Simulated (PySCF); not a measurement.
## Electronic structure of H7N4Ta (Ta(NH)(NH2)3) in real space

| atom | x (Å) | y (Å) | z (Å) |
| --- | --- | --- | --- |
| Ta | 0.0061 | -0.0031 | 0.1796 |
| N | 0.0162 | 0.0090 | 1.9484 |
| H | 0.0240 | 0.0119 | 2.9597 |
| N | 1.9099 | -0.0394 | -0.4359 |
| H | 2.2070 | -0.0339 | -1.4090 |
| H | 2.7328 | -0.0659 | 0.1577 |
| N | -0.9226 | 1.6586 | -0.4420 |
| H | -1.2977 | 2.3941 | 0.1486 |
| H | -1.1033 | 1.8945 | -1.4152 |
| N | -0.9690 | -1.6432 | -0.4229 |
| H | -1.0944 | -1.9207 | -1.3937 |
| H | -1.3933 | -2.3446 | 0.1759 |

Geometry: PBE0-D3(BJ)/def2-SVP; core potentials replace the inner electrons of Ta.

The calculation used PBE0/def2-SVPD, SCF density, gas phase, scalar-relativistic core potentials on the heavy atoms in PySCF.

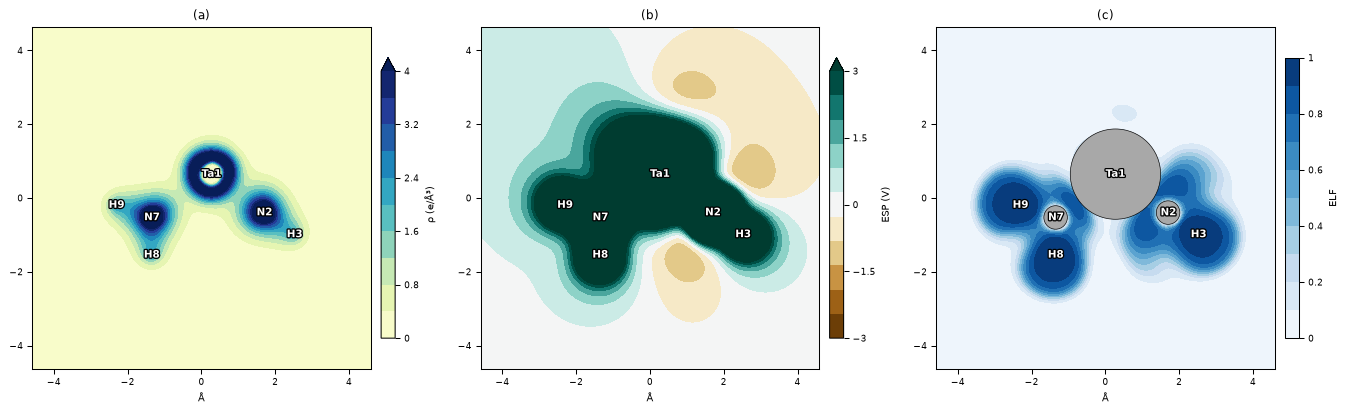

Figure 1. (a) electron density; (b) molecular electrostatic potential; (c) ELF on the plane of atoms Ta1, N7 and H9. Grey discs cover the atomic cores in the ELF map.

Question: Interpret the plot.

Answer: The section cuts through Ta, N and H sites. Ta–N (1.77 Å): ρ at the midpoint is about 1.4 e/Å³; the ELF peaks at about 0.75 in the valence shell of N, 0.6 Å from its nucleus, and drops to about 0.30 between the two atoms. N–H (1.01 Å): ρ is about 2.8 e/Å³ halfway; the ELF climbs to about 1 towards the hydrogen, as it does in any bond to H; a covalent bond by its length. Ta–N (2.00 Å): the density is about 0.89 e/Å³ at the midpoint; the ELF peaks at about 0.90 in the valence shell of N, 0.6 Å from its nucleus, and is about 0.25 at the midpoint. In this plane, outside the dense part of the molecule, the potential is most negative (−1.4 V) near N2.

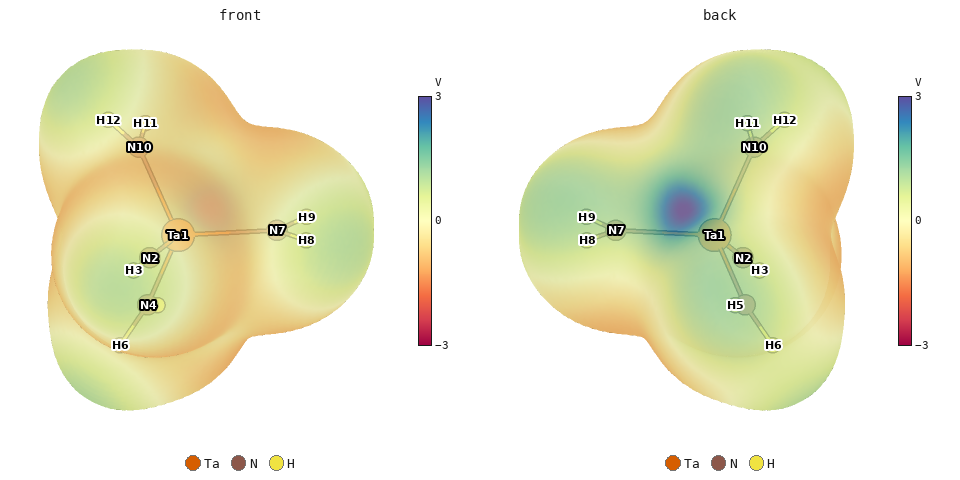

Figure 2. The electrostatic potential painted on the density surface at 0.001 e/bohr³, seen from the front and from behind; red is negative and blue positive.

Question: Describe the electrostatic potential map.

Answer: The most negative region (about −1.0 V) lies over N2, N4, N7 and N10, the most positive (about +2.5 V) over Ta1.

The TDDFT PBE0/def2-SVPD run behind this (12 atoms in its input) took 4.7 min of wall time on one thread of Intel Xeon at 2.5 GHz, with a peak memory of 0.83 GiB. The host was shared with other jobs, which can slow a run.
